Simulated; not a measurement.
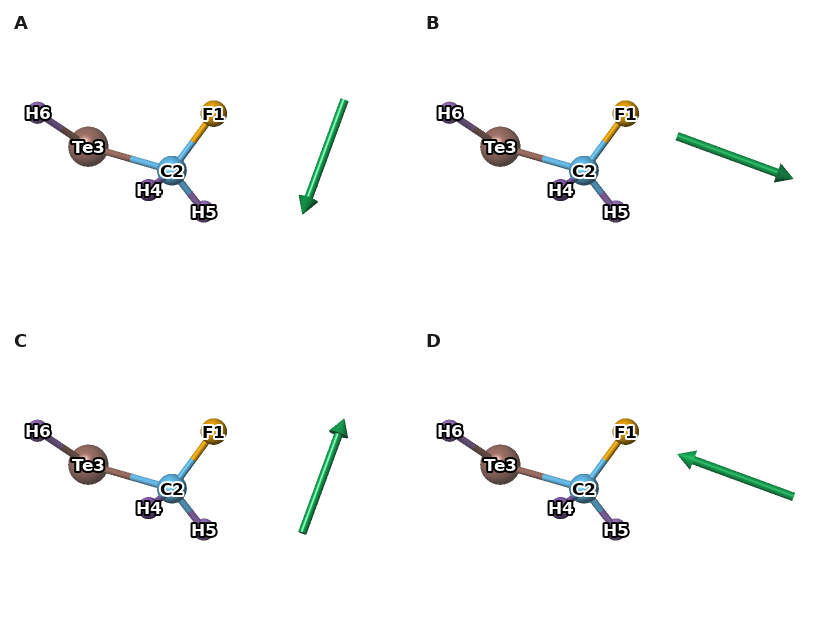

The same molecule four times, each with an arrow. The computed structure is the end point of a PBE0-D4/def2-TZVP optimisation. No frequency run is at hand to confirm it as a minimum. Level of theory: RKS PBE0-D4/def2-TZVP, core potentials on Te.

### Which arrow points along the dipole moment, from the negative to the positive end?

A. The dipole moment is 1.41 D; it points from the side of F1 to the side of H4 (the outermost atoms at the two ends).

Cost: the PBE0-D4/def2-TZVP relaxation behind this (6 atoms in its input) took 50 s of wall time on 2 threads of Arm Neoverse V2. The host was shared with other jobs. The program was a development build.
